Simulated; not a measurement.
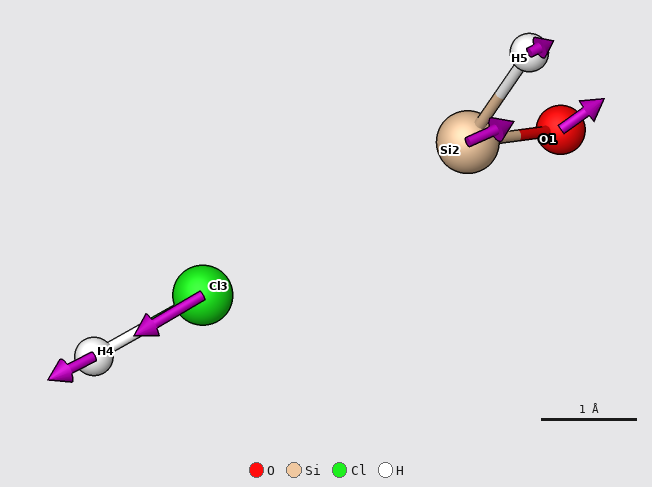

This is a relaxation of SiH₂OCl (charge −1). The starting structure is drawn; purple arrows show the displacements, 5 times their true length. The two geometries are superimposed by the best rigid fit.

The picture is a ball-and-stick view, seen from a free direction.

All numbers below come from RKS PBE0-D4/def2-TZVPD.

Input
```yaml
crystal:
  periodic: [false, false, false]
  atoms:
    - {symbol: O, position_ang: [-1.925296, 0.023373, -0.294805]}
    - {symbol: Si, position_ang: [-0.370752, 0.363104, -0.066223]}
    - {symbol: Cl, position_ang: [2.168462, -1.048049, 1.493617]}
    - {symbol: H, position_ang: [3.232161, -1.596675, 2.124286]}
    - {symbol: H, position_ang: [-0.107179, 1.770722, -0.835767]}
basis:
  gaussian: {orbitals: def2-TZVPD}
total_charge: -1
hamiltonian: {xc: pbe0, dispersion: d4}
relax: {f_tol: 0.005, max_steps: 200}
```

Launched with:
```bash
dft run in.yaml --threads 2 --pin off --events-out ev --progress --plain --max-ram 4352MiB
```

Question: Describe the change and its energy.

Answer: Over 5 accepted moves (6 points after the start) the energy falls by 0.085 eV. Largest force component: 1.8 eV/Å at the start, 0.0013 eV/Å at the end. The line search rejected the trial step at point 3 of the run, counted from 0. Cl3 moves most after the best rigid fit: 0.17 Å. By element the largest moves are Cl 0.17 Å, Si 0.12 Å, H 0.12 Å, O 0.12 Å. Some distances before and after: Si2–Cl3 3.297 → 3.588 Å, Cl3–H4 1.353 → 1.297 Å, O1–Si2 1.608 → 1.562 Å, Si2–H5 1.626 → 1.615 Å.

Limits of the set-up: the start holds two separate molecules, 3.3 Å apart at their closest, whose relative position is a soft coordinate.

Timing: the PBE0-D4/def2-TZVPD run behind this (5 atoms in its input) took 17 s of wall time on 2 threads of Arm Neoverse V2. The host was shared with other jobs. The program was a development build.
